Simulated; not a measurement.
A series of calculations on TiH2SCl3F

Part 1: Relaxation

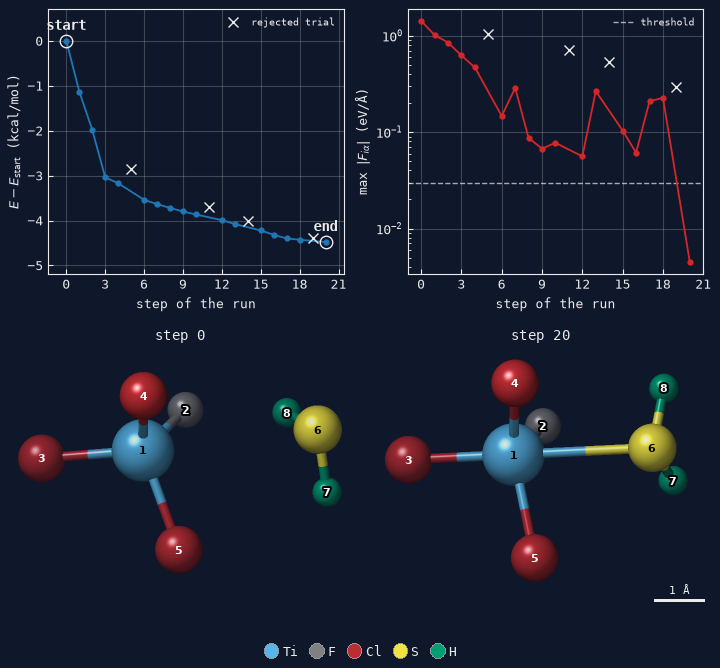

First and last geometry of a relaxation of TiH₂SCl₃F, with the history of the run. Style: ball-and-stick. Shown face on.

The run was meant to prepare an end point of a later path (reaction) calculation, from a guessed geometry; whether the relaxed structure still is that end point isn't judged here.

Method: RKS PBE0-D4/def2-SVP. (no spin polarisation; force threshold 0.03 eV/Å; at most 50 steps)

> Read the history and describe the run.

It converged. The energy falls by 4.48 kcal/mol in 16 accepted moves (20 points after the start). The largest force component goes from 1.4 to 0.0045 eV/Å. The line search rejected the trial steps at points 5, 11, 14, 19 of the run, counted from 0. H8 moves most after the best rigid fit: 0.95 Å. Largest moves by element: H 0.95 Å, S 0.64 Å, Cl 0.43 Å, F 0.41 Å, Ti 0.24 Å. Some distances before and after: Ti1–S6 3.596 → 2.874 Å, Ti1–F2 1.786 → 1.729 Å, Ti1–Cl4 2.153 → 2.190 Å, Ti1–Cl5 2.163 → 2.191 Å. New bonds form, among them: Ti1–S6 (3.60 → 2.87 Å). Among the angles between lasting bonds that change: Cl4–Ti1–Cl5 111.9° → 118.3°, Cl3–Ti1–Cl4 106.9° → 101.0°, F2–Ti1–Cl3 106.4° → 100.7°. The run took 73 s on 4 threads of Intel(R) Xeon(R) Platinum 8259CL CPU @ 2.50GHz (Skylake/Cascade Lake) (shared host), peak memory 0.41 GiB.

```csv
step,"E − E(0), kcal/mol","largest force component, eV/Å",note
0,0.00,1.4280,
1,-1.13,1.0155,
2,-1.98,0.8508,
3,-3.04,0.6238,
4,-3.17,0.4691,
5,-2.84,1.0513,rejected
6,-3.54,0.1469,
7,-3.64,0.2876,
8,-3.72,0.0867,
9,-3.80,0.0675,
10,-3.86,0.0774,
11,-3.69,0.7049,rejected
12,-3.99,0.0560,
13,-4.08,0.2662,
14,-4.01,0.5369,rejected
15,-4.22,0.1038,
16,-4.32,0.0613,
17,-4.40,0.2083,
18,-4.43,0.2276,
19,-4.38,0.2971,rejected
20,-4.48,0.0045,
```

Part 2: Relaxation

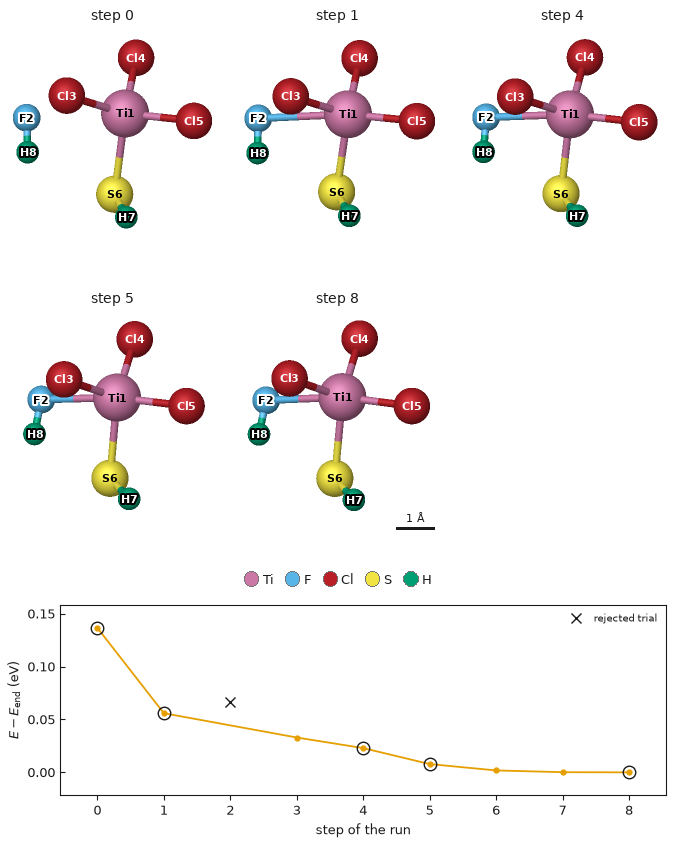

Frames of a relaxation of TiH2SCl3F, marked on the history of the run. Style: ball-and-stick. Shown at a tilt.

The run was meant to prepare an end point of a later path (reaction) calculation, from a guessed geometry; whether the relaxed structure still is that end point isn't judged here.

Level of theory: RKS PBE0-D4/def2-SVP.

Input file:
```yaml
crystal:
  periodic: [false, false, false]
  atoms:
    - { symbol: Ti, position_ang: [-0.655745, -0.08446, -0.49811] }
    - { symbol: F, position_ang: [-0.105851, 1.067263, 2.244535] }
    - { symbol: Cl, position_ang: [1.121642, -1.079102, 0.22266] }
    - { symbol: Cl, position_ang: [-0.409616, 2.011513, -0.914749] }
    - { symbol: Cl, position_ang: [-1.216282, -1.090682, -2.318984] }
    - { symbol: S, position_ang: [-2.530621, -0.42339, 0.909643] }
    - { symbol: H, position_ang: [-2.606254, -1.729653, 0.555727] }
    - { symbol: H, position_ang: [-0.726871, 0.455712, 2.558978] }
basis:
  gaussian: { orbitals: def2-SVP }
hamiltonian:
  xc: pbe0
  dispersion: d4
relax:
  f_tol: 0.03
  max_steps: 50
output:
  orbitals: {}
```

Command:
```bash
dft run input.yaml --threads 4 --pin off --max-ram 5120MiB --backend cpu --events-out ev --progress --plain --runs-dir out
```

> Describe the path.

The atom that moves furthest after the best rigid fit is F2 (0.40 Å). Largest moves by element: F 0.40 Å, Cl 0.24 Å, Ti 0.24 Å, H 0.21 Å, S 0.14 Å. Among the contacts that change: Ti1–F2 3.025 → 2.402 Å, Ti1–H8 3.105 → 2.675 Å, Ti1–S6 2.369 → 2.311 Å, Ti1–Cl3 2.161 → 2.176 Å. New bonds form, among them: Ti1–F2 (3.03 → 2.40 Å). Among the angles between lasting bonds that change: Cl4–Ti1–S6 110.2° → 117.1°, Cl4–Ti1–Cl5 108.7° → 103.6°, Cl3–Ti1–Cl5 106.3° → 101.6°. After 7 accepted moves (8 points after the start) the energy has fallen by 0.137 eV. Largest force component: 0.82 eV/Å at the start, 0.019 eV/Å at the end. The line search rejected the trial step at point 2 of the run, counted from 0. Cost: 33 s on 4 threads of Intel(R) Xeon(R) Platinum 8259CL CPU @ 2.50GHz (Skylake/Cascade Lake), on a shared host, peak memory 0.41 GiB. From step 0 to 1: F2 moves most (0.19 Å), energy −0.081 eV. From step 1 to 4: Cl5 moves most (0.10 Å), energy −0.033 eV. From step 4 to 5: F2 moves most (0.15 Å), energy −0.015 eV. From step 5 to 8: H7 moves most (0.03 Å), energy −0.008 eV.

| step | E − E(0), eV | largest force component, eV/Å | note |
| --- | --- | --- | --- |
| 0 | 0.0000 | 0.8174 |  |
| 1 | -0.0807 | 0.2263 |  |
| 2 | -0.0699 | 1.1593 | rejected |
| 3 | -0.1037 | 0.2956 |  |
| 4 | -0.1137 | 0.2701 |  |
| 5 | -0.1288 | 0.4318 |  |
| 6 | -0.1348 | 0.1700 |  |
| 7 | -0.1365 | 0.0361 |  |
| 8 | -0.1366 | 0.0189 |  |

Limits of the set-up: the start holds two separate molecules, 2.6 Å apart at their closest, whose relative position is a soft coordinate.

Part 3: Path

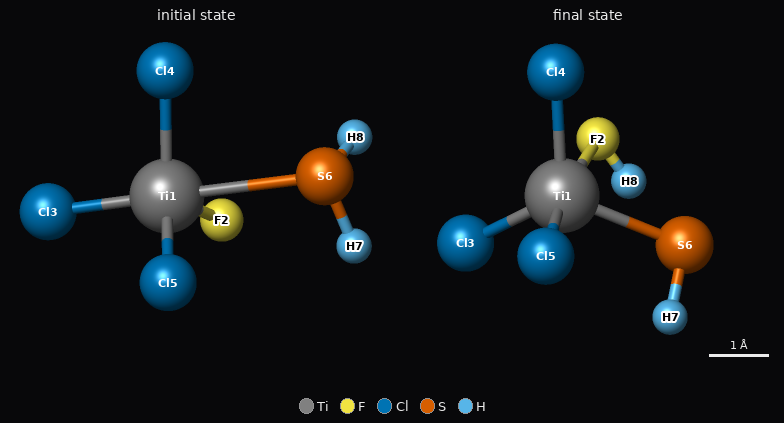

The two relaxed end points of a path for TiH$_{2}$SCl$_{3}$F. The picture is a ball-and-stick view, seen at a tilt.

Method: RKS PBE0-D4/def2-SVP.

Set-up: 7 movable images; climbing image; force threshold 0.05 eV/Å; iteration limit 60.

Start:
```xyz
8

Ti    0.0104   -0.0370   -0.1106
F     0.1704   -0.4201    1.5683
Cl    2.0967   -0.0049   -0.7166
Cl   -0.5874    2.0222   -0.5557
Cl   -0.7647   -1.6428   -1.3843
S    -2.7398   -0.0985    0.7229
H    -2.7124   -1.2889    1.3621
H    -2.6029    0.5972    1.8735
```

End:
```xyz
8

Ti   -0.5976   -0.0138   -0.2701
F    -0.4716    1.1815    1.8094
Cl    1.2741   -0.8566    0.4521
Cl   -0.5404    2.0059   -1.0486
Cl   -0.9733   -1.2255   -2.0219
S    -2.4538   -0.6121    0.9703
H    -2.4478   -1.8945    0.5422
H    -0.9192    0.5423    2.3264
```

> What barrier does the band find between them, and by what path?

The highest point, image 5, lies 1.07 eV above the start and 0.19 eV above the end; the end is at +0.88 eV relative to the start. A hydrogen atom shifts from one atom to another. Breaking: S6–H8 (1.35 → 1.67 at the top → 2.35 Å). Forming: F2–H8 (2.97 → 1.11 at the top → 0.94 Å). The band is converged. At the top, the vibrational analysis gives one imaginary mode (400i cm⁻¹), as a transition state must have.

Energies of the converged images:

| image | path (Å) | E (eV) |
| --- | --- | --- |
| 0 | 0.00 | 0.000 |
| 1 | 0.51 | 0.014 |
| 2 | 1.03 | 0.079 |
| 3 | 1.54 | 0.242 |
| 4 | 2.06 | 0.584 |
| 5 | 2.57 | 1.067 |
| 6 | 3.12 | 0.989 |
| 7 | 3.68 | 0.911 |
| 8 | 4.24 | 0.878 |

The geometry at the top of the path:

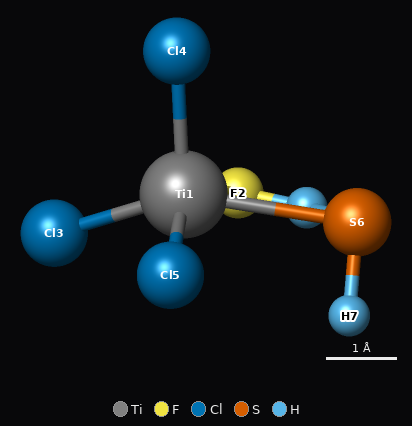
